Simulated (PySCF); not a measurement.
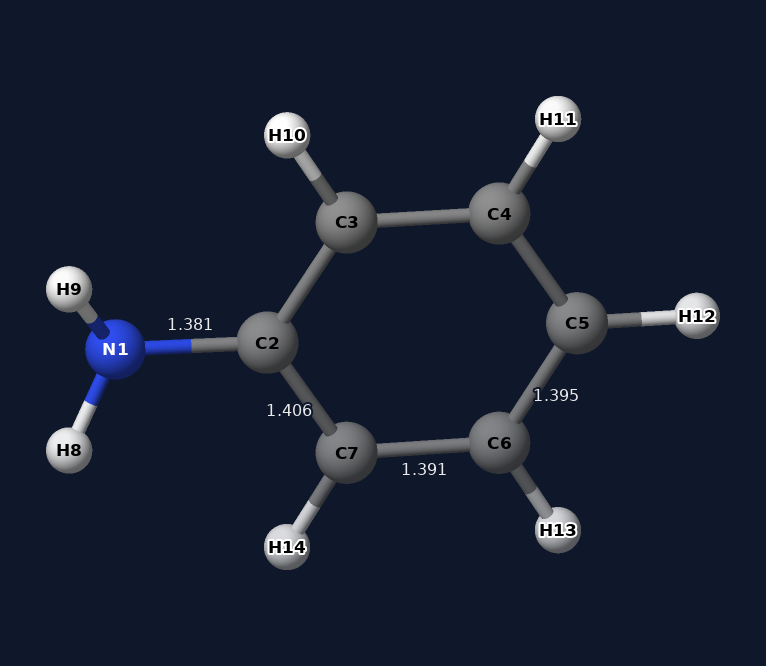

Bond lengths are marked in Å; every bond is drawn as one stick. Computed geometry: PBE0-D3(BJ)/def2-SVP optimisation. No frequency run is at hand to confirm it as a minimum.

Q: Which of the marked bonds are single, double, triple or aromatic?

A: N1–C2 single; C2–C7 aromatic; C5–C6 aromatic; C6–C7 aromatic.

Q: Write the SMILES.

A: Nc1ccccc1

Time and hardware: the PBE0-D3(BJ)/def2-SVP geometry optimisation behind this (14 atoms in its input) took 31 s of wall time on one thread (processor not recorded).
